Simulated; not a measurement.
## Electronic structure of C$_{3}$H$_{9}$B in real space

```xyz
13

B    -0.0426   -0.0234   -0.1022
C     1.1869    0.5726    0.7098
C    -1.3005   -0.1004    0.8336
H    -0.8618    0.0176    1.8213
C     0.0592   -0.4984   -1.6008
H     1.5316   -0.2386    1.3860
H     2.0694    0.9014    0.1318
H     0.8761    1.3954    1.3800
H    -1.9528    0.7796    0.6600
H    -1.9394   -0.9968    0.7624
H     0.3022    0.3668   -2.2495
H    -0.8438   -0.9860   -2.0046
H     0.9155   -1.1897   -1.7280
```

Not at a stationary point (largest force 1.0 eV/Å).

Theory: RKS PBE/6-31G*.

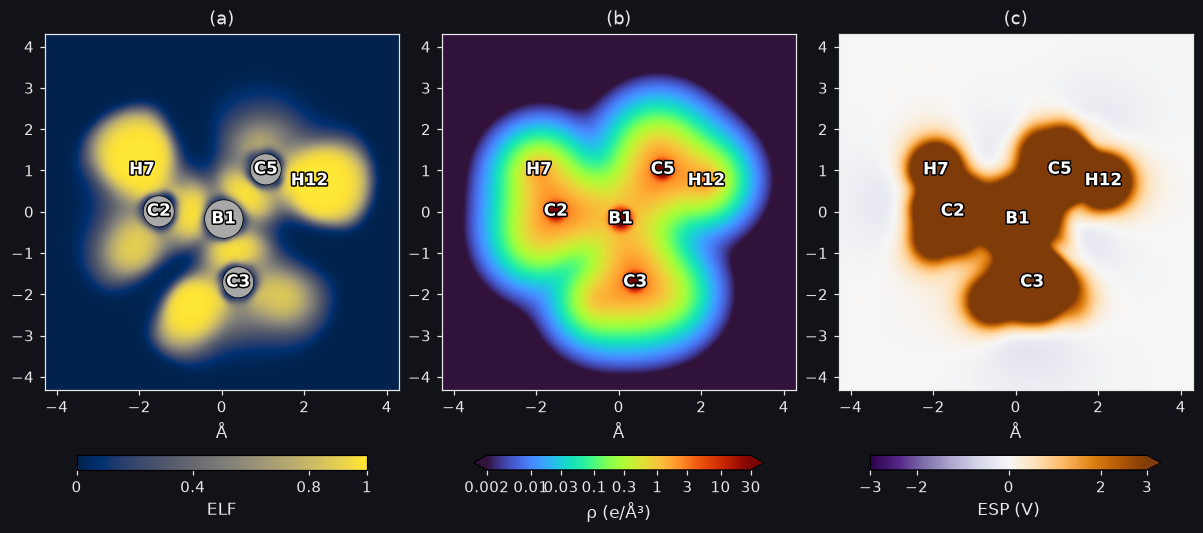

Figure 1. (a) electron localisation function; (b) electron density; (c) electrostatic potential on the plane of atoms C3, B1 and C5. Grey discs cover the atomic cores in the ELF map.

What do the fields say about this system?

Answer. The plane passes through B, C and H nuclei. C–B (1.57 Å): ρ at the midpoint is about 1.4 e/Å³; the ELF peaks at about 0.95 between the atoms, as expected for a covalent bond. C–H (1.10 Å): ρ at the midpoint is about 1.9 e/Å³; the ELF climbs to about 1 towards the hydrogen, as it does in any bond to H: a covalent bond by its length. In this plane, outside the dense part of the molecule, the potential is most negative (−0.4 V) near C3.

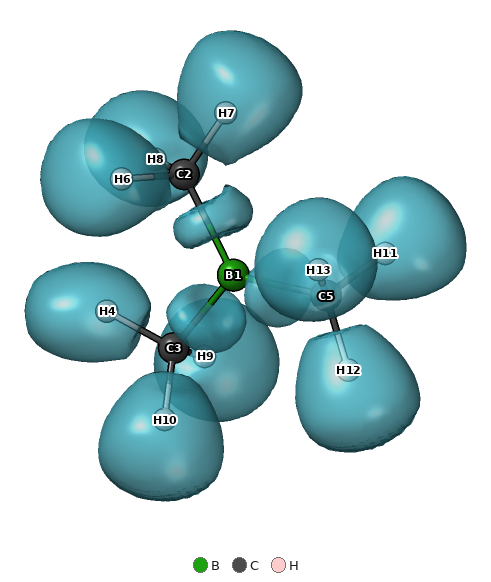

Figure 2. Isosurface of the electron localisation function at 0.8 (cyan), seen at a tilt. Core shells and regions of very low density are left out.

Describe the localisation domains.

Answer. At this value the surface marks out three regions between bonded B–C atoms (shared pairs) and nine regions around hydrogen nuclei.


 C–H (1.09 Å): the ELF climbs to about 1 towards the hydrogen; an ordinary covalent bond to hydrogen.

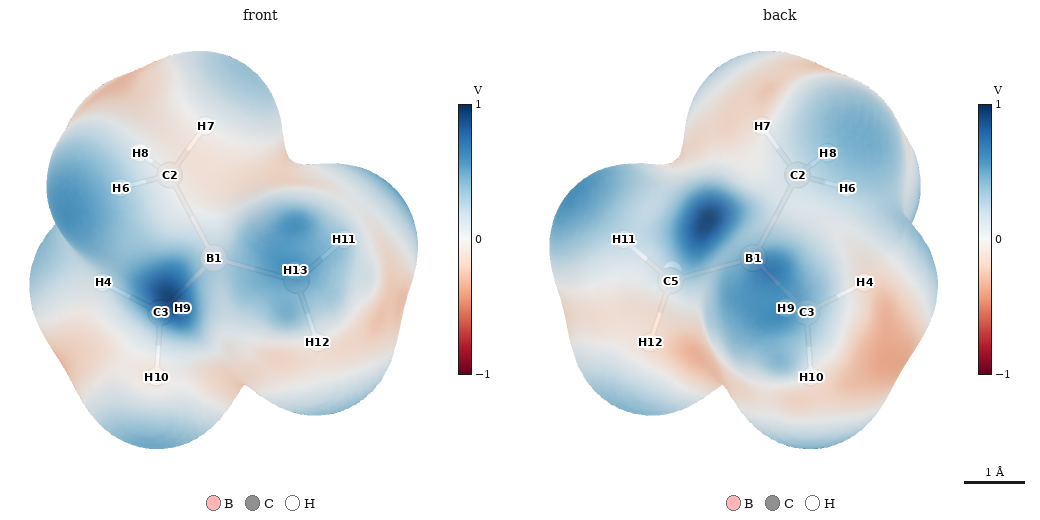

Figure 3. The electrostatic potential painted on the density surface at 0.002 e/bohr³, seen from the front and from behind; the colour scale runs from red (negative) to blue (positive).

Where is the surface potential most negative and most positive?

Answer. The most negative region (about −0.4 V) lies over C3 and C5, the most positive (about +0.9 V) over B1.

Cost: the PBE/6-31G* relaxation behind this (13 atoms in its input) needed 18 s of wall time on 2 threads of Arm Neoverse V1, with a peak memory of 0.12 GiB. Launch command: `dft run input.yaml --threads 2 --pin off --max-ram 3072MiB --backend cpu --events-out ev --progress --plain --runs-dir out`. The host was shared, so the time is rough. The program was a development build.
